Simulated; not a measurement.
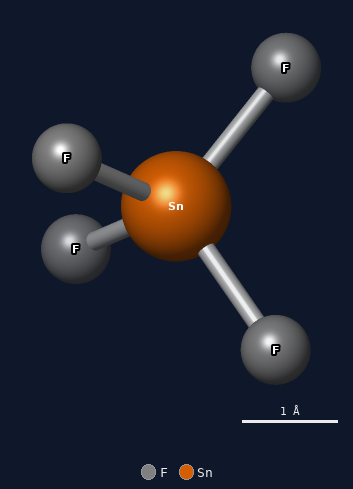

The structure as given in the input (ball-and-stick view, seen at a tilt). Sticks mark near contacts. Bond lengths as drawn: F–Sn 1.91 Å.

# Single-point calculation, with input and output: SnF₄

System: SnF₄, SMILES [F][Sn]([F])([F])[F].
Method: wB97M-V/def2-SVP, RKS, core potentials def2-SVP.

The geometry was optimised with B3LYP/def2-SVP.

Input
```yaml
crystal:
  periodic: [false, false, false]
  atoms:
    - {symbol: F, position_ang: [0.132686, -0.887556, 1.687819]}
    - {symbol: Sn, position_ang: [0.009939, -0.014739, -0.008300]}
    - {symbol: F, position_ang: [-1.309588, 1.365416, 0.079517]}
    - {symbol: F, position_ang: [-0.486934, -1.287239, -1.345296]}
    - {symbol: F, position_ang: [1.703597, 0.750418, -0.455240]}
basis:
  gaussian: {orbitals: def2-SVP}
hamiltonian: {xc: {name: wB97M-V}}
```

Command:
```bash
dft run molecule.yaml --threads 1 --pin off --max-ram 3480MiB --events-out events.jsonl --progress --plain --runs-dir runs
```

The program's output
```
Functional definition: wB97M-V
  name "wB97M-V"
  parameter omega = 0.3/bohr
  parameter cx = 0.15
  parameter cx01 = 1.007
  parameter cx10 = 0.259
  parameter css00 = 0.443
  parameter css04 = -1.437
  parameter css10 = -4.535
  parameter css20 = -3.390
  parameter css43 = 4.278
  parameter cos00 = 1.000
  parameter cos10 = 1.358
  parameter cos20 = 2.924
  parameter cos21 = -8.812
  parameter cos60 = -1.390
  parameter cos61 = 9.142
  parameter b = 6.0
  parameter c = 0.01
  gx(w, u) = 1 - cx + cx01*u + cx10*w
  gss(w, u) = css00 + css04*u^4 + css10*w + css20*w^2 + css43*w^4*u^3
  gos(w, u) = cos00 + cos10*w + (cos20 + cos21*u)*w^2 + (cos60 + cos61*u)*w^6
  exchange = spin_sum(e_x_unif_sr(omega)*gx(b97_w, b97_u_x)) + cx*exact_x_sr(omega) + exact_x_lr(omega)
  correlation = spin_sum(e_c_pw_mod_same_spin*gss(b97_w, b97_u_same))
      + integral(e_c_pw_mod_opposite_spin*gos(b97_w_opposite, b97_u_opposite)) + vv10(b, c)
846 factors; integrals over basis functions are off by at most 9.4e-5 eV
171 factors; integrals over basis functions are off by at most 2.0e-6 eV
mean field evaluation 1: about -16682.5774 eV, gradient 5.7e1 eV
mean field evaluation 2: about -16681.2412 eV, gradient 7.0e1 eV
mean field evaluation 4: about -16688.3719 eV, gradient 4.6e-1 eV
mean field evaluation 8: about -16688.4251 eV, gradient 1.5e-2 eV
mean field evaluation 16: about -16688.4251 eV, gradient 1.8e-5 eV
mean field -16688.42506801 eV, -613.2883094287 hartree, gradient 1.8e-5 eV, S^2 0.000000; 0 other end points of the search recorded, 0 dependent functions left out
reference -16688.42511451 eV, -613.2883111375 hartree; 29, 29 occupied and 53, 53 virtual orbitals, 846 factors
Total energy: -16688.42511451 eV, -613.2883111375 hartree
```

Key numbers

| quantity | value |
| --- | --- |
| outcome | converged |
| total energy | −613.288311 hartree |
| basis functions | 82 |
| SCF solution under orbital rotations | stable |
| hardware | 1 thread of Arm Neoverse V2, 24 GiB of memory available, shared host |
| wall time | 9.9 s |
| peak memory | 0.23 GiB |
